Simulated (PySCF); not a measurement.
# CH3NO (formaldoxime): levels of theory compared

Aim: a comparison of 6 runs (BLYP/def2-TZVP, M06-L/def2-TZVP, PBE0/def2-TZVP, r2SCAN/def2-TZVP, wB97X/def2-TZVP, CCSD(T)/def2-TZVP) of CH3NO (formaldoxime). Input form: a Python script.

The calculation is run with PySCF 2.14.0.

3 further runs of the same task are left out: 3 set aside as unsound or not needed. Runs told in other sessions of the task aren't counted.

## Step 1: The system as given

The species is CH3NO (6 atoms), meant as a singlet with charge 0. SMILES: `C=NO`. The C1–H4 distance was set to 1.614 Å, away from the relaxed value. At this shape a bond of the SMILES string is far longer than usual.

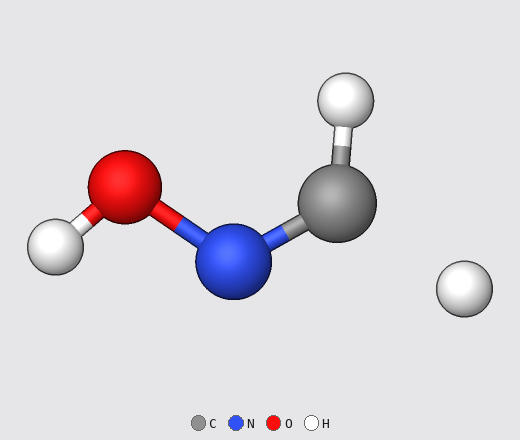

The structure, seen from a chosen angle (carbon grey, nitrogen blue, oxygen red, hydrogen white).

## Step 2: A single-point energy at BLYP/def2-TZVP (run 1)

run.py reads:

```python
from pyscf import gto, dft

system = gto.Mole()
system.atom = '''
C       -0.192869       0.452402      -0.301947
N        0.404631      -0.388118       0.415033
O        1.574191       0.049782       1.020383
H       -1.555160      -0.043500      -1.010430
H        0.149311       1.470442      -0.466097
H        1.890391      -0.714498       1.523863
'''
system.max_memory = 1860
system.basis = 'def2-tzvp'
system.verbose = 4
system.charge = 0
system.build()

myscf = dft.RKS(system)
myscf.xc = 'blyp'
myscf.grids.level = 5
myscf.conv_tol = 1e-10
myscf.kernel()
if not myscf.converged:
    myscf = myscf.newton().run(myscf.mo_coeff, myscf.mo_occ)

e_tot = myscf.e_tot
print('E(%s) = %.9f' % ('BLYP', e_tot))
```

On the command line:

```console
$ OMP_NUM_THREADS=1 python run.py
```

What it wrote:

```text
PySCF version 2.14.0

[... 80 lines left out ...]
converged SCF energy = -169.779374966901
E(BLYP) = -169.779374967
```

It took 18 s on 1 thread of Arm Neoverse V1, shared host; peak memory 0.57 GiB.

## Step 3: A single-point energy at M06-L/def2-TZVP (run 2)

input.py reads:

```python
from pyscf import gto, dft

system = gto.Mole()
system.atom = '''
C     -0.192869     0.452402    -0.301947
N      0.404631    -0.388118     0.415033
O      1.574191     0.049782     1.020383
H     -1.555160    -0.043500    -1.010430
H      0.149311     1.470442    -0.466097
H      1.890391    -0.714498     1.523863
'''
system.max_memory = 1860
system.charge = 0
system.verbose = 3
system.basis = 'def2-tzvp'
system.build()

calc0 = dft.RKS(system)
calc0.xc = 'm06-l'
calc0.grids.level = 5
calc0.conv_tol = 1e-10
calc0.kernel()
if not calc0.converged:
    calc0 = calc0.newton().run(calc0.mo_coeff, calc0.mo_occ)

e_final = calc0.e_tot
print('Final energy', e_final)
```

On the command line:

```console
$ OMP_NUM_THREADS=1 python input.py
```

What it wrote:

```text
converged SCF energy = -169.777364802533
Final energy -169.77736480253344
```

Run time: 39 s. Hardware: 1 thread of Arm Neoverse V1, shared host; peak memory 0.63 GiB.

Runs 3 to 5 aren't shown in full; the table further down has their settings and results.

## Step 4: The energy at CCSD(T)/def2-TZVP (run 6)

calc.py reads:

```python
from pyscf import gto, cc

mol = gto.M(
    atom='''
C     -0.192869     0.452402    -0.301947
N      0.404631    -0.388118     0.415033
O      1.574191     0.049782     1.020383
H     -1.555160    -0.043500    -1.010430
H      0.149311     1.470442    -0.466097
H      1.890391    -0.714498     1.523863
''',
    verbose=4,
    max_memory=1860,
    spin=0,
    basis='def2-tzvp',
)

mf = mol.RHF()
mf.conv_tol = 1e-10
mf.kernel()
if not mf.converged:
    mf = mf.newton().run(mf.mo_coeff, mf.mo_occ)

mycc = cc.CCSD(mf, frozen=3)
mycc.kernel()
e_t = mycc.ccsd_t()
e_tot = mycc.e_tot + e_t
print('E(%s) = %.9f' % ('CCSD(T)', e_tot))
```

On the command line:

```console
$ OMP_NUM_THREADS=1 python calc.py
```

What it wrote:

```text
PySCF version 2.14.0

[... 64 lines left out ...]
converged SCF energy = -168.826969374084
[... 12 lines left out ...]
Init t2, MP2 energy = -169.432942240592  E_corr(MP2) -0.605972866508361
[... 15 lines left out ...]
CCSD converged
[... 2 lines left out ...]
E(CCSD(T)) = -169.480598633
```

Run time: 72 s. Hardware: 1 thread of Arm Neoverse V1, shared host; peak memory 0.88 GiB.

## Step 5: The series

| run | level | integration grid | frozen core orbitals | energy (Eh) | dipole moment (D) of the reference | HOMO energy (eV) | LUMO energy (eV) | wall time |
| --- | --- | --- | --- | --- | --- | --- | --- | --- |
| 1 | BLYP/def2-TZVP | 5 | – | -169.779375 | 0.41 | -6.35 | -1.77 | 18 s |
| 2 | M06-L/def2-TZVP | 5 | – | -169.777365 | 0.35 | -6.58 | -1.43 | 39 s |
| 3 | PBE0/def2-TZVP | 5 | – | -169.613874 | 0.24 | -7.90 | -0.76 | 17 s |
| 4 | r2SCAN/def2-TZVP | 5 | – | -169.715810 | 0.35 | -6.71 | -1.53 | 39 s |
| 5 | wB97X/def2-TZVP | 5 | – | -169.756433 | 0.20 | -10.37 | 1.42 | 29 s |
| 6 | CCSD(T)/def2-TZVP | – | 3 | -169.480599 | 0.25 | -11.32 | 2.71 | 72 s |

## Step 6: Results

| quantity | value |
| --- | --- |
| run 6: total energy | -169.48060 Eh |
| run 6: dipole moment (Hartree–Fock density) | 0.25 D |
| run 6: HOMO energy (Hartree–Fock orbitals) | -11.32 eV |
| run 6: LUMO energy (Hartree–Fock orbitals) | 2.71 eV |
| run 6: HOMO–LUMO gap (Hartree–Fock orbitals) | 14.04 eV |
| run 6: correlation energy (3 core orbitals frozen) | -653.6 mEh |
| run 6: (T) correction | -28.31 mEh |
| run 6: T1 diagnostic | 0.015 |

In words: Over runs 1, 2, 3, 4, 5 the dipole moment (its size) runs from 0.20 D (wB97X/def2-TZVP) to 0.41 D (BLYP/def2-TZVP). Over runs 1, 2, 3, 4, 5 the HOMO–LUMO gap runs from 4.58 eV (BLYP/def2-TZVP) to 11.79 eV (wB97X/def2-TZVP). Totals of different functionals can't be ranked against each other. In all runs a closed-shell determinant meets a far-stretched bond; if it breaks into open shells, such a determinant describes it badly, and no broken-symmetry solution was shown. All runs together took 3.5 min, the longest 72 s.
